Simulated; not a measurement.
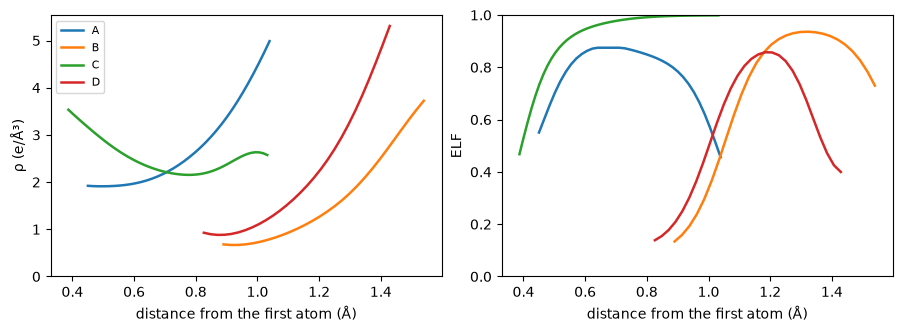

Figure. CH$_{6}$CuNO (Cu(NH3)(OMe)). Total electron density and electron localisation function along straight lines between neighbouring atoms. The curves leave out the atomic cores.

Geometry: PBE-D4/def2-SVP.

Method: RKS PBE0-D4/def2-TZVP.

```tsv
atom	x (Å)	y (Å)	z (Å)
Cu	-0.0137	-0.4878	0.3913
N	0.0413	-0.6622	2.3069
H	-0.8409	-0.3716	2.7567
H	0.7885	-0.0897	2.7294
H	0.2150	-1.6357	2.6039
O	-0.0656	-0.4960	-1.3941
C	-0.0374	0.6653	-2.1493
H	-0.9143	1.3562	-1.9962
H	-0.0496	0.4132	-3.2432
H	0.8767	1.3081	-2.0053
```

Q: Which curve belongs to which contact (Cu–N, Cu–O, C–O and N–H)? The first atom named is at distance zero.

A: Curve A: C–O (1.39 Å): ρ is about 2.2 e/Å³ halfway, with its minimum of 1.9 e/Å³ about 0.5 Å from C; the ELF peaks at about 0.85 between the atoms, as expected for a polar covalent bond. Curve B: Cu–N (1.92 Å): ρ is about 0.68 e/Å³ halfway; the ELF peaks at about 0.95 in the valence shell of N, 0.6 Å from its nucleus, and is about 0.25 at the midpoint. Curve C: N–H (1.03 Å): ρ is about 2.8 e/Å³ halfway; the ELF climbs to about 1 towards the hydrogen, as it does in any bond to H (an ordinary covalent bond to hydrogen). Curve D: Cu–O (1.79 Å): the density is about 0.88 e/Å³ at the midpoint; the ELF peaks at about 0.85 in the valence shell of O, 0.6 Å from its nucleus, and is about 0.20 at the midpoint.

Timing: the PBE0-D4/def2-TZVP single point behind this (10 atoms in its input) took 4 s on 2 threads of AMD EPYC 7R13. Launch command: `dft run in.yaml --threads 2 --pin off --events-out ev --progress --plain --max-ram 32768MiB --backend cpu`. The host was shared, and the program was a development build.
